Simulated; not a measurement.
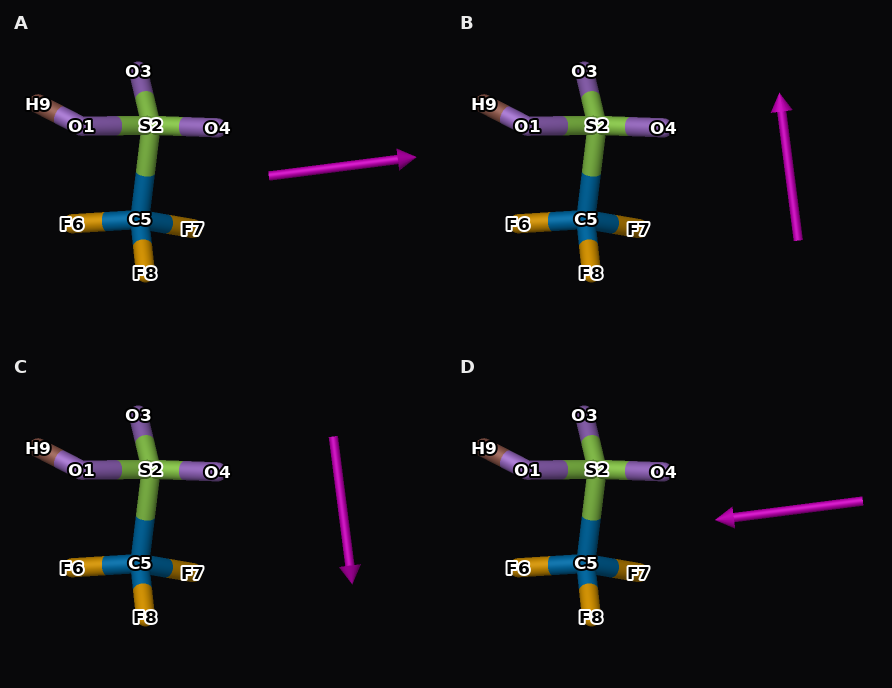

The same molecule four times, each with an arrow. The geometry was computed by an optimisation with PBE0-D4/def2-TZVP. No frequency run is at hand to confirm it as a minimum. Properties computed with RKS PBE0-D4/def2-TZVP.

**Which arrow points along the dipole moment, from the negative to the positive end?**

D. The dipole moment is 2.81 D; it points from the side of O4 to the side of H9 (the outermost atoms at the two ends).

The PBE0-D4/def2-TZVP relaxation behind this (9 atoms in its input) needed 11 s of wall time on one NVIDIA H100 GPU, with 6 threads (processor not recorded). The GPU was shared, so the time is rough. The program was a development build.
